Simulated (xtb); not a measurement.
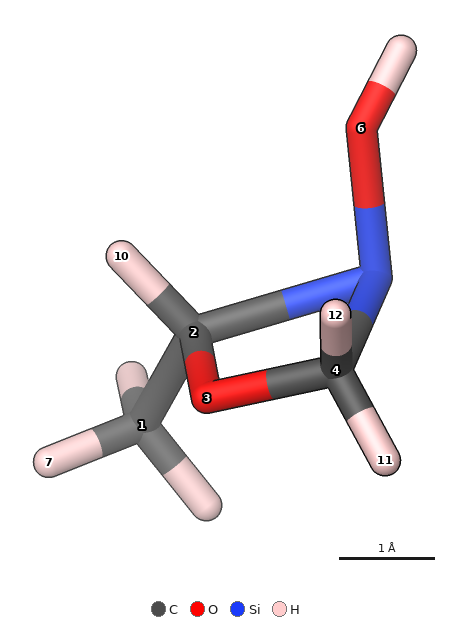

*The starting structure (stick view, seen at a tilt; atoms are numbered from 1 in the order of the input).*

Bond lengths as drawn: C–C 1.54 Å, C–H 1.09 to 1.11 Å, C–O 1.45 Å, C–Si 1.99 to 2.01 Å, H–O 0.95 Å and O–Si 1.68 Å.

**Run report: C3H7O2Si (charge −1), molecular dynamics**

C3H7O2Si, charge −1, computed with GFN1-xTB (xtb 6.7.1 later snapshot).

The geometry was optimised with GFN1-xTB.

The input (input.xyz):
```
13

C      0.19935    -1.75088     0.88827
C      0.33874    -0.27535     0.46709
O      0.95046    -0.21656    -0.84457
C      0.04789     0.63829    -1.58889
Si    -1.26297     0.78911    -0.10046
O     -0.82696     2.30007     0.49518
H      1.17680    -2.24289     0.92639
H     -0.26206    -1.81790     1.87748
H     -0.42656    -2.29389     0.17631
H      1.02977     0.19589     1.19756
H     -0.23010     0.13207    -2.53216
H      0.58501     1.55786    -1.89160
H     -1.31936     2.98417     0.92938
```

File xtb.inp:
```
$chrg -1
$spin 0
$md
   temp=200
   time=0.2
   step=0.1
   dump=20
   hmass=1
   shake=0
   nvt=false
$end
```

Run as:
```bash
xtb input.xyz --md --gfn 1 --input xtb.inp -P 1 | tee xtb.out
```

The program's output:
```
* xtb version 6.7.1
   ID    Z sym.   atoms
    1    6 C      1, 2, 4
    2    8 O      3, 6
    3   14 Si     5
    4    1 H      7-13

           -------------------------------------------------
          |                Calculation Setup                |
           -------------------------------------------------

          program call               : xtb input.xyz --md --gfn 1 --input xtb.inp -P 1
          coordinate file            : input.xyz
          omp threads                :                     1

           -------------------------------------------------
          |                 G F N 1 - x T B                 |
           -------------------------------------------------

      * Hamiltonian:
        H0-scaling (s, p, d)           1.850000    2.250000    2.000000
        zeta-weighting                 0.000000
      * Dispersion:
        s8                             2.400000
        a1                             0.630000
        a2                             5.000000
        s9                             0.000000
      * Repulsion:
        kExp                           1.500000
        rExp                           1.000000
      * Coulomb:
        alpha                          2.000000
        third order                    atomic
        anisotropic                    false
      * Halogen bond correction:
        rad-scale                      1.300000
        damping                        0.440000

          ...................................................
          :                      SETUP                      :
          :.................................................:
          :  # basis functions                  44          :
          :  # atomic orbitals                  43          :
          :  # shells                           27          :
          :  # electrons                        36          :
          :  # halogen bonds                     0          :
          :  max. iterations                   250          :
          :  Hamiltonian                  GFN1-xTB          :
          :  restarted?                      false          :
          :  GBSA solvation                  false          :
          :  PC potential                    false          :
          :  electronic temp.          300.0000000     K    :
          :  accuracy                    1.0000000          :
          :  -> integral cutoff          0.2500000E+02      :
          :  -> integral neglect         0.1000000E-07      :
          :  -> SCF convergence          0.1000000E-05 Eh   :
          :  -> wf. convergence          0.2000000E-04 e    :
          :  Broyden damping             0.4000000          :
          :  net charge                         -1          :
          :  unpaired electrons                  0          :
          ...................................................

 iter      E             dE          RMSdq      gap      omega  full diag
   1    -21.6880758 -0.216881E+02  0.748E+00    3.74       0.0  T
   2    -21.7294226 -0.413468E-01  0.446E+00    3.96       1.0  T
   3    -21.7304719 -0.104921E-02  0.104E+00    3.95       1.0  T
   4    -21.7308834 -0.411501E-03  0.980E-02    3.96       1.0  T
   5    -21.7309308 -0.474355E-04  0.198E-02    3.96       1.4  T
   6    -21.7309325 -0.165831E-05  0.627E-03    3.96       4.4  T
   7    -21.7309325 -0.935854E-07  0.212E-03    3.96      13.1  T
   8    -21.7309325 -0.265934E-08  0.108E-03    3.96      25.7  T
   9    -21.7309326 -0.909498E-09  0.131E-04    3.96     211.2  T
  10    -21.7309326 -0.823839E-10  0.244E-05    3.96    1136.1  T

   *** convergence criteria satisfied after 10 iterations ***

         #    Occupation            Energy/Eh            Energy/eV
      -------------------------------------------------------------
         1        2.0000           -0.5740646             -15.6211
       ...           ...                  ...                  ...
        12        2.0000           -0.3363380              -9.1522
        13        2.0000           -0.3205420              -8.7224
        14        2.0000           -0.2961481              -8.0586
        15        2.0000           -0.2675344              -7.2800
        16        2.0000           -0.2247036              -6.1145
        17        2.0000           -0.2055278              -5.5927
        18        2.0000           -0.1505236              -4.0960 (HOMO)
        19                         -0.0049891              -0.1358 (LUMO)
        20                          0.0062291               0.1695
        21                          0.0472826               1.2866
        22                          0.0713901               1.9426
        23                          0.0876850               2.3860
       ...                                ...                  ...
        43                          1.2156033              33.0782
      -------------------------------------------------------------
                  HL-Gap            0.1455345 Eh            3.9602 eV
             Fermi-level           -0.0777564 Eh           -2.1159 eV

 SCC (total)                   0 d,  0 h,  0 min,  0.008 sec
 SCC setup                      ...        0 min,  0.000 sec (  0.739%)
 Dispersion                     ...        0 min,  0.000 sec (  0.363%)
 classical contributions        ...        0 min,  0.000 sec (  0.087%)
 integral evaluation            ...        0 min,  0.002 sec ( 22.878%)
 iterations                     ...        0 min,  0.003 sec ( 33.312%)
 molecular gradient             ...        0 min,  0.003 sec ( 41.033%)
 printout                       ...        0 min,  0.000 sec (  1.470%)

         :::::::::::::::::::::::::::::::::::::::::::::::::::::
         ::                     SUMMARY                     ::
         :::::::::::::::::::::::::::::::::::::::::::::::::::::
         :: total energy             -21.576514513698 Eh    ::
         :: gradient norm              0.000043790225 Eh/a0 ::
         :: HOMO-LUMO gap              3.960195649313 eV    ::
         ::.................................................::
         :: SCC energy               -21.730932550169 Eh    ::
         :: -> electrostatic           0.180598768996 Eh    ::
         :: repulsion energy           0.159079089116 Eh    ::
         :: dispersion energy         -0.004661052644 Eh    ::
         :: halogen bond corr.         0.000000000000 Eh    ::
         :: add. restraining           0.000000000000 Eh    ::
         :: total charge              -1.000000000000 e     ::
         :::::::::::::::::::::::::::::::::::::::::::::::::::::

           -------------------------------------------------
          |                Property Printout                |
           -------------------------------------------------

    * Orbital Energies and Occupations

         #    Occupation            Energy/Eh            Energy/eV
      -------------------------------------------------------------
         1        2.0000           -0.5740646             -15.6211
       ...           ...                  ...                  ...
         6        2.0000           -0.3969159             -10.8006
         7        2.0000           -0.3761253             -10.2349
         8        2.0000           -0.3613828              -9.8337
         9        2.0000           -0.3540301              -9.6337
        10        2.0000           -0.3503334              -9.5331
        11        2.0000           -0.3433331              -9.3426
        12        2.0000           -0.3363380              -9.1522
        13        2.0000           -0.3205420              -8.7224
        14        2.0000           -0.2961481              -8.0586
        15        2.0000           -0.2675344              -7.2800
        16        2.0000           -0.2247036              -6.1145
        17        2.0000           -0.2055278              -5.5927
        18        2.0000           -0.1505236              -4.0960 (HOMO)
        19                         -0.0049891              -0.1358 (LUMO)
        20                          0.0062291               0.1695
        21                          0.0472826               1.2866
        22                          0.0713901               1.9426
        23                          0.0876850               2.3860
        24                          0.1013765               2.7586
        25                          0.1022958               2.7836
        26                          0.1264355               3.4405
        27                          0.1332645               3.6263
        28                          0.2034374               5.5358
        29                          0.2224862               6.0542
       ...                                ...                  ...
        43                          1.2156033              33.0782
      -------------------------------------------------------------
                  HL-Gap            0.1455345 Eh            3.9602 eV
             Fermi-level           -0.0777564 Eh           -2.1159 eV

  Mulliken/CM5 charges         n(s)   n(p)   n(d)
     1     -0.09407 -0.23619   1.008  3.086  0.000
     2      0.14815  0.13901   1.036  2.816  0.000
     3     -0.50744 -0.58558   1.725  4.783  0.000
     4      0.11859  0.07402   1.001  2.880  0.000
     5     -0.29549 -0.36975   1.555  2.190  0.551
     6     -0.52032 -0.69842   1.644  4.877  0.000
     7     -0.01041  0.04239   1.010  0.000  0.000
     8     -0.01780  0.03395   1.018  0.000  0.000
     9      0.00102  0.05532   0.999  0.000  0.000
    10     -0.02995  0.03514   1.030  0.000  0.000
    11     -0.05204  0.00839   1.052  0.000  0.000
    12     -0.03035  0.03158   1.030  0.000  0.000
    13      0.29011  0.47014   0.710  0.000  0.000

Wiberg/Mayer (AO) data.
largest (>0.10) Wiberg bond orders for each atom

 ---------------------------------------------------------------------------
     #   Z sym  total        # sym  WBO       # sym  WBO       # sym  WBO
 ---------------------------------------------------------------------------
     1   6      3.987 --     2      0.991     8      0.989     7      0.987
                             9      0.987
     2   6      3.823 --     1      0.991    10      0.961     5      0.922
                             3      0.918
     3   8      1.984 --     2      0.918     4      0.917
     4   6      3.833 --    11      0.972    12      0.962     5      0.953
                             3      0.917
     5  14      3.360 --     6      1.288     4      0.953     2      0.922
     6   8      2.201 --     5      1.288    13      0.880
     7   1      1.018 --     1      0.987
     8   1      1.014 --     1      0.989
     9   1      1.020 --     1      0.987
    10   1      1.020 --     2      0.961
    11   1      1.028 --     4      0.972
    12   1      1.022 --     4      0.962
    13   1      0.951 --     6      0.880
 ---------------------------------------------------------------------------

Topologies differ in total number of bonds
Writing topology from bond orders to xtbtopo.mol

 dipole moment from electron density (au)
     X       Y       Z
   0.7673  -0.2302   0.8234  total (Debye):    2.920

           -------------------------------------------------
          | TOTAL ENERGY              -21.576514513698 Eh   |
          | GRADIENT NORM               0.000043790225 Eh/α |
          | HOMO-LUMO GAP               3.960195649313 eV   |
           -------------------------------------------------
           -------------------------------------------------
          |               Molecular Dynamics                |
           -------------------------------------------------
 trajectories on xtb.trj or xtb.trj.<n>

 MD time /ps        :    0.20
 dt /fs             :    0.10
 SCC accuracy       :    2.00
 temperature /K     :  200.00
 max steps          :  2000
 block length (av.) :  5000
 dumpstep(trj) /fs  :   20.00   200
 dumpstep(coords)/fs: 1000.00 10000
 H atoms mass (amu) :     1
 # deg. of freedom  :    39
 SHAKE off
         time (ps)    <Epot>      Ekin   <T>   T     Etot       error
      0    0.00      0.00000   0.0646    0.    0.   -21.51191   -0.0000
    200    0.02    -21.44217   0.0241  537.  390.   -21.51561   -0.0004
    400    0.04    -21.49300   0.0252  495.  408.   -21.51694    0.0009
    600    0.06    -21.51229   0.0361  519.  584.   -21.51595   -0.0001
    800    0.08    -21.52184   0.0332  529.  538.   -21.51523   -0.0008
   1000    0.10    -21.52637   0.0297  515.  481.   -21.51664    0.0006
   1200    0.12    -21.52951   0.0379  508.  614.   -21.51591   -0.0001
   1400    0.14    -21.53277   0.0365  519.  591.   -21.51615    0.0001
   1600    0.16    -21.53431   0.0188  513.  305.   -21.51641    0.0004
   1800    0.18    -21.53598   0.0389  516.  629.   -21.51540   -0.0007
 average properties
 Epot               :  -21.537383438795672
 Epot (accurate SCC):  -21.548080677221339
 Ekin               :   3.2071975635954590E-002
 Etot               :  -21.505311463159721
 T                  :   519.36094603966626
 normal exit of md()

------------------------------------------------------------------------
------------------------------------------------------------------------
 total:
 *  cpu-time:     0 d,  0 h,  0 min, 13.306 sec
 * ratio c/w:     0.999 speedup
 SCF:
 *  cpu-time:     0 d,  0 h,  0 min,  0.008 sec
 * ratio c/w:     0.993 speedup
 MD:
 *  cpu-time:     0 d,  0 h,  0 min, 13.293 sec
 * ratio c/w:     0.999 speedup
```

Standard error:
```
normal termination of xtb
```

Trajectory as extended XYZ (Å, eV, eV/Å), 10 frames, from step=0 to step=9:
```
13
Properties=species:S:1:pos:R:3 step=0 time_fs=0.0 energy=-587.12687
C     0.1993   -1.7509    0.8883
C     0.3387   -0.2753    0.4671
O     0.9505   -0.2166   -0.8446
C     0.0479    0.6383   -1.5889
Si   -1.2630    0.7891   -0.1005
O    -0.8270    2.3001    0.4952
H     1.1768   -2.2429    0.9264
H    -0.2621   -1.8179    1.8775
H    -0.4266   -2.2939    0.1763
H     1.0298    0.1959    1.1976
H    -0.2301    0.1321   -2.5322
H     0.5850    1.5579   -1.8916
H    -1.3194    2.9842    0.9294
13
Properties=species:S:1:pos:R:3 step=1 time_fs=20.0 energy=-586.12541
C     0.0917   -1.6770    0.9583
C     0.4138   -0.2479    0.3872
O     1.0173   -0.1734   -0.9231
C     0.0312    0.6910   -1.5427
Si   -1.2931    0.7038   -0.0756
O    -0.8160    2.2565    0.5311
H     0.8462   -2.3713    1.1447
H    -0.4445   -1.5846    1.8207
H    -0.4575   -2.3015    0.2068
H     1.0981    0.1327    1.0744
H    -0.0296    0.2715   -2.5062
H     0.4583    1.8368   -1.6514
H    -0.7289    3.1134    0.1560
13
Properties=species:S:1:pos:R:3 step=2 time_fs=40.0 energy=-586.19150
C     0.0720   -1.6375    0.9188
C     0.3930   -0.2492    0.4637
O     0.9395   -0.1802   -0.9037
C     0.0814    0.7606   -1.6659
Si   -1.2307    0.7025   -0.0364
O    -0.9049    2.2192    0.5287
H     0.9416   -2.3300    1.1255
H    -0.4847   -1.5052    1.8338
H    -0.3663   -2.3203    0.1419
H     1.2026    0.2125    1.2788
H    -0.2530    0.2687   -2.6615
H     0.6475    1.6114   -1.8794
H    -0.1485    2.6086    0.0668
13
Properties=species:S:1:pos:R:3 step=3 time_fs=60.0 energy=-586.46099
C     0.1556   -1.7236    0.8846
C     0.3954   -0.2493    0.4551
O     0.9273   -0.2331   -0.8837
C     0.0352    0.6139   -1.5705
Si   -1.2188    0.7521   -0.0968
O    -0.9429    2.3657    0.5210
H     1.1869   -2.3210    0.9299
H    -0.4345   -1.7407    1.8853
H    -0.2330   -2.2795   -0.0137
H     1.0996    0.3065    1.1182
H    -0.3483    0.2396   -2.5766
H     0.5771    1.5653   -1.7708
H    -0.3151    2.6799    1.2011
13
Properties=species:S:1:pos:R:3 step=4 time_fs=80.0 energy=-586.36379
C     0.2929   -1.8316    0.8602
C     0.3949   -0.3317    0.4595
O     0.9727   -0.3033   -0.8551
C     0.0377    0.5564   -1.5827
Si   -1.2991    0.9093   -0.0972
O    -0.9216    2.3798    0.5265
H     1.3325   -2.2604    0.8136
H    -0.2117   -1.8098    1.8838
H    -0.1924   -2.3704    0.0249
H     1.1150    0.0796    1.0993
H    -0.2609    0.0127   -2.4482
H     0.6114    1.5270   -2.0592
H    -1.3466    2.7324    1.3148
13
Properties=species:S:1:pos:R:3 step=5 time_fs=100.0 energy=-586.30587
C     0.3744   -1.8943    0.8695
C     0.2615   -0.3629    0.4646
O     0.9431   -0.2679   -0.8459
C     0.0648    0.5945   -1.6370
Si   -1.2835    0.8831   -0.0978
O    -0.8834    2.4423    0.5888
H     1.3401   -2.2172    0.7302
H     0.0085   -1.9543    1.8620
H    -0.2351   -2.4314    0.1747
H     1.0004    0.1232    1.3321
H    -0.3246   -0.0642   -2.4707
H     0.6149    1.2845   -2.2270
H    -1.6360    3.0115    0.5794
13
Properties=species:S:1:pos:R:3 step=6 time_fs=120.0 energy=-586.50988
C     0.3230   -1.8084    0.8535
C     0.2600   -0.3095    0.4476
O     0.8874   -0.1973   -0.8195
C    -0.0106    0.5700   -1.5602
Si   -1.2166    0.8310   -0.1179
O    -0.8794    2.3332    0.5711
H     1.3348   -2.1055    0.6789
H     0.1155   -2.0034    1.8578
H    -0.3449   -2.4231    0.3142
H     0.8543    0.1201    1.2701
H    -0.2706    0.1639   -2.6267
H     0.4951    1.4862   -1.8465
H    -0.9267    3.2150    0.2318
13
Properties=species:S:1:pos:R:3 step=7 time_fs=140.0 energy=-586.47774
C     0.2276   -1.7091    0.8551
C     0.4147   -0.2438    0.5050
O     0.9587   -0.1746   -0.8406
C     0.0238    0.6773   -1.6191
Si   -1.3517    0.7556   -0.0762
O    -0.8243    2.2400    0.4992
H     1.2044   -2.3088    0.7998
H    -0.0516   -1.9581    1.9094
H    -0.6166   -2.1654    0.3435
H     1.0697    0.2395    1.1890
H    -0.3347    0.2346   -2.5568
H     0.5919    1.6882   -2.0011
H     0.0423    2.6959    0.5110
13
Properties=species:S:1:pos:R:3 step=8 time_fs=160.0 energy=-586.00395
C     0.1609   -1.6604    0.8469
C     0.3673   -0.2284    0.4201
O     1.0117   -0.1000   -0.8744
C     0.0127    0.6328   -1.5964
Si   -1.3353    0.6972   -0.0498
O    -0.7929    2.2737    0.4887
H     1.0917   -2.3161    1.0138
H    -0.1903   -1.6546    1.9830
H    -0.7719   -2.1232    0.3928
H     1.1954    0.3483    1.0933
H    -0.0737    0.1672   -2.5501
H     0.2894    1.6691   -1.8168
H     0.0562    2.0060    0.8904
13
Properties=species:S:1:pos:R:3 step=9 time_fs=180.0 energy=-586.52151
C     0.1483   -1.7167    0.8890
C     0.3243   -0.2523    0.4515
O     0.9817   -0.0686   -0.8599
C    -0.0695    0.6181   -1.6435
Si   -1.2264    0.7458   -0.0857
O    -0.8166    2.1997    0.5486
H     1.1579   -2.1257    1.0380
H    -0.3174   -1.8289    1.9284
H    -0.6136   -2.1765    0.1821
H     1.0927    0.2847    1.0691
H    -0.2676   -0.0750   -2.5093
H     0.3631    1.4944   -2.0347
H    -0.3641    2.9836    0.8338
```

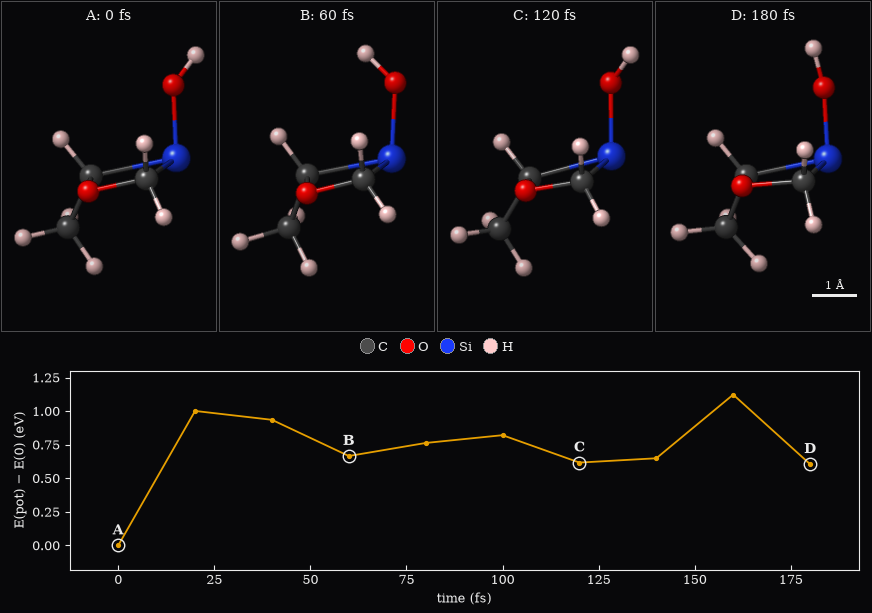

*Frames of the molecular dynamics (ball-and-stick, seen at a tilt) above the curves, on which the letters mark them.*

The trajectory kept here has 10 frames over 180 fs. The potential energy ends 0.605 eV above its first value. After an unweighted best fit of the last frame on the first, the root-mean-square displacement is 0.25 Å, and H13 has moved furthest (0.62 Å).

Key numbers:

```csv
quantity,value
outcome,finished
trajectory,"10 frames kept, 180 fs"
electrons treated,36
potential energy (first step),−21.576515 hartree
dispersion energy (first step),−0.004661 hartree
basis functions (first step),44
hardware,"1 thread of Arm Neoverse V2, 24 GiB of memory available, shared host"
wall time,13 s
peak memory,0.074 GiB
```

Remarks:

So short a trajectory is not equilibrated.
